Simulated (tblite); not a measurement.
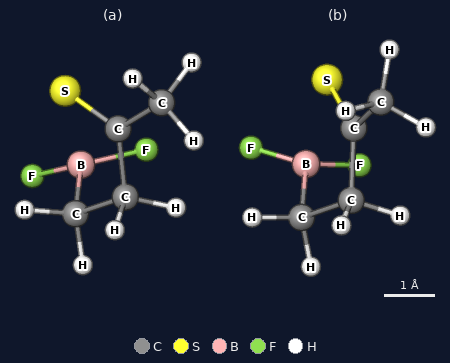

The structure of C4H7BF2S before (left) and after (right) a relaxation, at one scale.

Style: ball-and-stick. Shown from a free direction.

Computed with GFN2-xTB geometry optimisation, gas phase (tblite 0.8.0). 

**What changed between the two?**

The largest move after the best rigid fit is that of the S atom, 1.15 Å. Largest moves by element: S 1.15 Å, F 0.77 Å, H 0.72 Å, C 0.32 Å, B 0.13 Å. Some distances before and after: B–S 2.743 → 2.199 Å, C–S 1.451 → 1.635 Å, C–S 2.709 → 2.858 Å, B–F 1.467 → 1.353 Å. Bond angles that change, for instance: C–C–H 106.5° → 113.1°, C–C–H 104.6° → 110.5°, C–C–H 111.9° → 106.7°. Groups turn about C–C by about 55°, B–C by about 30°, C–C by about 25°. The energy falls by 214.5 kJ/mol in 116 geometry steps. Cost: 0.77 s on 1 thread of Arm Neoverse V1, with other jobs on the host.
